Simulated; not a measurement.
A series of calculations on Si2H8S

Part 1: Relaxation

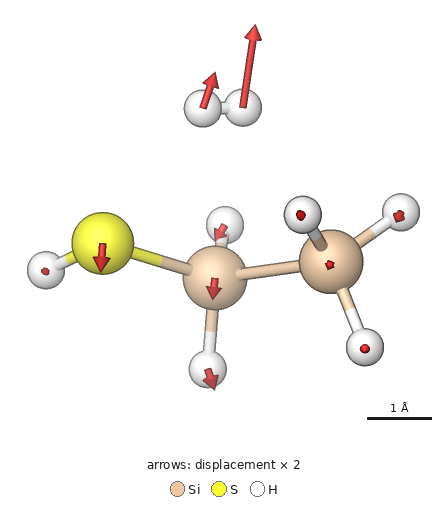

A relaxation of Si2H8S. The starting structure is drawn; red arrows show the displacements, 2 times their true length. The two geometries are superimposed by the best rigid fit.

Style: ball-and-stick. Shown at a tilt.

The run was meant to prepare an end point of a later path (reaction) calculation, from a guessed geometry; whether the relaxed structure still is that end point isn't judged here.

Theory: RKS r2SCAN-D4/def2-SVP. Set-up: no spin polarisation; force threshold 0.03 eV/Å; at most 50 steps.

### Atoms of which element are displaced furthest, and by how much?

Hydrogen: up to 0.67 Å, against 0.24 Å for sulfur.

### What happened in the run?

The atom that moves furthest after the best rigid fit is an H atom (0.67 Å). By element the largest moves are H 0.67 Å, S 0.24 Å, Si 0.18 Å. Some distances before and after: H–H 0.703 → 0.760 Å. The energy falls by 0.178 eV in 5 geometry steps. The largest force component goes from 1.9 to 0.02 eV/Å. Cost: 13 s on 2 threads of Intel(R) Xeon(R) Platinum 8488C (Sapphire Rapids) (shared host), peak memory 0.16 GiB.

Limits of the set-up: the start holds two separate molecules, 2.5 Å apart at their closest, whose relative position is a soft coordinate.

Part 2: Relaxation

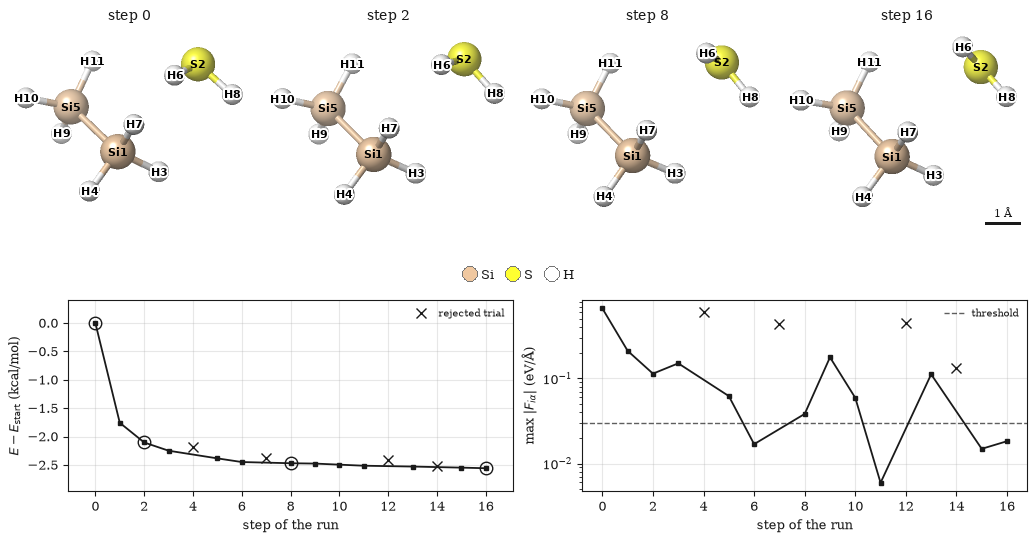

Frames of a relaxation of Si2H8S, marked on the history of the run. Style: ball-and-stick. Shown at a tilt.

The run was meant to prepare an end point of a later path (reaction) calculation, from a guessed geometry; whether the relaxed structure still is that end point isn't judged here.

The calculation used RKS r2SCAN-D4/def2-SVP. (no spin polarisation; force threshold 0.03 eV/Å; at most 50 steps)

What happens along the run?

Answer. After 12 accepted moves (16 points after the start) the energy has fallen by 2.56 kcal/mol. Largest force component: 0.66 eV/Å at the start, 0.018 eV/Å at the end. The line search rejected the trial steps at points 4, 7, 12, 14 of the run, counted from 0. The forces were under the threshold at step 6 (counted from 0), but the run went on from there. The largest move after the best rigid fit is that of H6, 0.90 Å. Largest moves by element: H 0.90 Å, S 0.26 Å, Si 0.16 Å. Some distances before and after: Si1–H7 1.450 → 1.495 Å, S2–H6 1.356 → 1.351 Å. The run took 32 s on 2 threads of Intel(R) Xeon(R) Platinum 8488C (Sapphire Rapids), with other jobs on the host, peak memory 0.17 GiB. From step 0 to 2: H6 moves most (0.38 Å), energy −2.10 kcal/mol. From step 2 to 8: H6 moves most (0.37 Å), energy −0.37 kcal/mol. From step 8 to 16: H6 moves most (0.30 Å), energy −0.09 kcal/mol.

```
step  E − E(0), kcal/mol  largest force component, eV/Å      note
   0                0.00                         0.6645          
   1               -1.76                         0.2110          
   2               -2.10                         0.1139          
   3               -2.25                         0.1506          
   4               -2.19                         0.6069  rejected
   5               -2.39                         0.0621          
   6               -2.45                         0.0169          
   7               -2.39                         0.4413  rejected
   8               -2.47                         0.0383          
   9               -2.48                         0.1772          
  10               -2.50                         0.0592          
  11               -2.51                         0.0059          
  12               -2.41                         0.4484  rejected
  13               -2.53                         0.1119          
  14               -2.52                         0.1332  rejected
  15               -2.55                         0.0149          
  16               -2.56                         0.0183
```

Part 3: Path

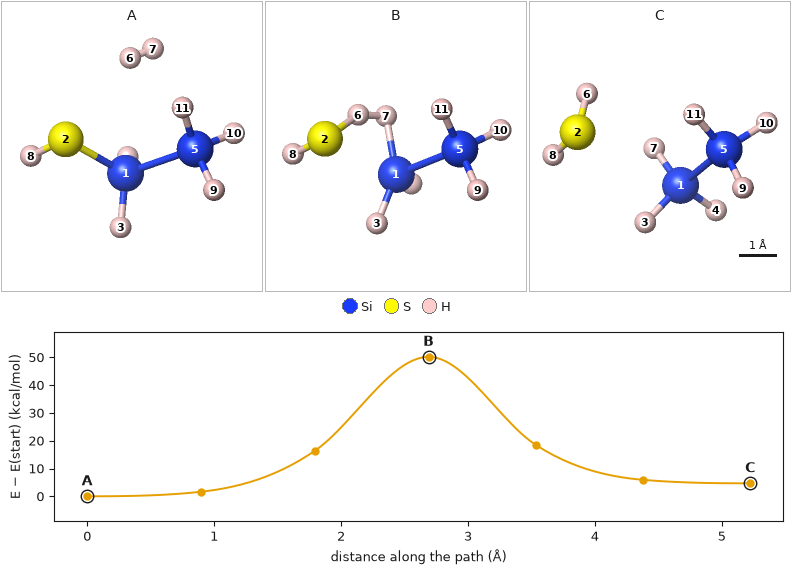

NEB run on Si2H8S, made up at the start of Si₂H₆S and H2. Images are numbered from 0 (start) to 6 (end). Frames A to C are images 0, 3, 6. A ball-and-stick model, seen at a tilt.

Method: RKS r2SCAN-D4/def2-SVP. Set-up: 5 movable images; climbing image; force threshold 0.03 eV/Å; iteration limit 60; starting path through a guess of the saddle point.

**What happens along the path, and what is the barrier?**

Breaking: H6–H7 (0.76 → 1.02 at the top → 3.05 Å), Si1–S2 (2.16 → 2.56 at the top → 3.70 Å). Forming: S2–H6 (3.16 → 1.65 at the top → 1.35 Å), Si1–H7 (3.58 → 1.73 at the top → 1.50 Å). Forward barrier 50.2 kcal/mol, backward barrier 45.5 kcal/mol, with image 3 at the top; the reaction energy is +4.7 kcal/mol. The band converged in 13 iterations, with a climbing image at the top. At the top, the vibrational analysis gives one imaginary mode (1199i cm⁻¹), as a transition state must have.

Limits of the set-up: the start holds two separate molecules, 2.9 Å apart at their closest, whose relative position is a soft coordinate.
